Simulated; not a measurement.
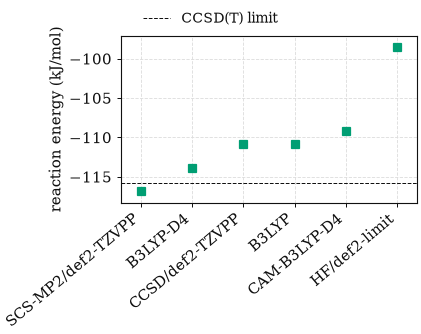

Electronic reaction energy of CH₇BOSi (OCB[SiH3]) + CH₄S (CS) → CH₇BSSi (CSB[SiH3]) + CH₄O (CO) (SMILES in brackets) at several levels (functionals in def2-TZVPP unless a basis is named), isolated molecules at PBE0-D4 triple-zeta geometries, minima by their frequencies, no zero-point or thermal terms. The line is frozen-core CCSD(T) at the basis limit (MP2 extrapolated from triple and quadruple zeta, plus CCSD(T) less MP2 in a smaller set). No dispersion term is added to B3LYP. The distance of SCS-MP2/def2-TZVPP and CCSD/def2-TZVPP to the limit includes basis error.

### What range do the values span, the line included?

From −116.8 kJ/mol (SCS-MP2/def2-TZVPP) to −98.6 kJ/mol (HF/def2-limit).

### Give the values.

| level | kJ/mol | less CCSD(T) limit |
| --- | --- | --- |
| SCS-MP2/def2-TZVPP | −116.8 | −1.1 |
| B3LYP-D4 | −113.9 | 1.9 |
| CCSD/def2-TZVPP | −110.9 | 4.9 |
| B3LYP | −110.8 | 5.0 |
| CAM-B3LYP-D4 | −109.1 | 6.6 |
| HF/def2-limit | −98.6 | 17.2 |
| CCSD(T) limit | −115.8 | 0.0 |

Caveats: one conformer of each flexible molecule.
